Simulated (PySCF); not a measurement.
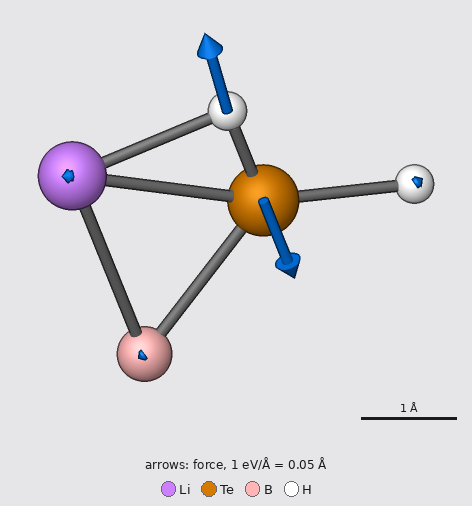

Starting geometry of LiBH$_{2}$Te with the computed forces as blue arrows. A ball-and-stick model, seen at a tilt.

Computed with RKS PBE-D4/def2-SVP, density fitting in PySCF 2.14.0. 

Is this structure relaxed? If not, where do the atoms go?

Answer. It isn't relaxed: the largest force vector, on the Te atom, is 21.74 eV/Å. The final displacements follow the starting forces only in part (cosine between the two patterns 0.55). The largest move after the best rigid fit is that of the Te atom, 1.22 Å. Largest moves by element: Te 1.22 Å, H 1.04 Å, Li 0.55 Å, B 0.29 Å. Some distances before and after: H–Te 1.235 → 3.104 Å, Li–Te 2.248 → 2.811 Å, H–Li 1.790 → 1.643 Å, B–Te 2.090 → 2.213 Å. Bonds break, among them: H–Te (1.23 → 3.10 Å). Among the angles between lasting bonds that change: Li–Te–H 165.7° → 79.7°, Te–Li–H 33.2° → 84.0°, B–Li–H 85.6° → 132.2°. The energy falls by 130.9 kcal/mol in 36 geometry steps.

Time and hardware: the PySCF run behind this (5 atoms in its input) took 1.9 min of wall time on 2 threads of Intel Xeon Platinum 8581C. The host was shared with other jobs, which can slow a run.
